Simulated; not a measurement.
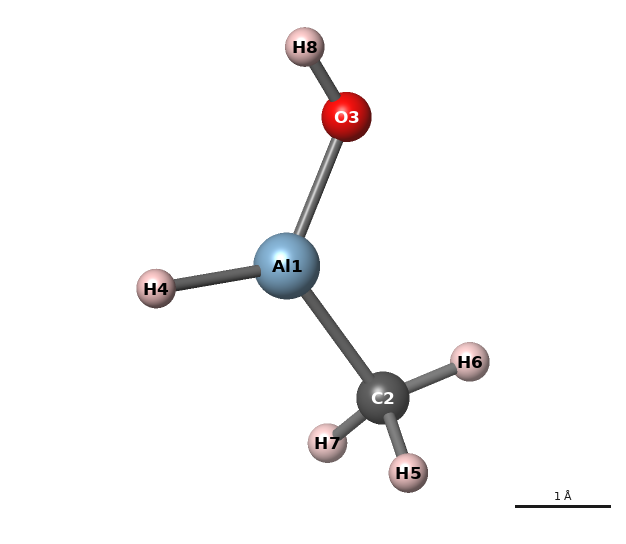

The atoms are numbered. Computed geometry: PBE0-D4/def2-TZVP optimisation.

Give the bond lengths.

```
  bond  length (Å)
Al1–C2       1.940
Al1–O3       1.701
Al1–H4       1.589
 C2–H5       1.095
 C2–H6       1.092
 C2–H7       1.095
 O3–H8       0.956
```

The PBE0-D4/def2-TZVP relaxation behind this (8 atoms in its input) needed 22 s on 4 threads (processor not recorded). The program was a development build.
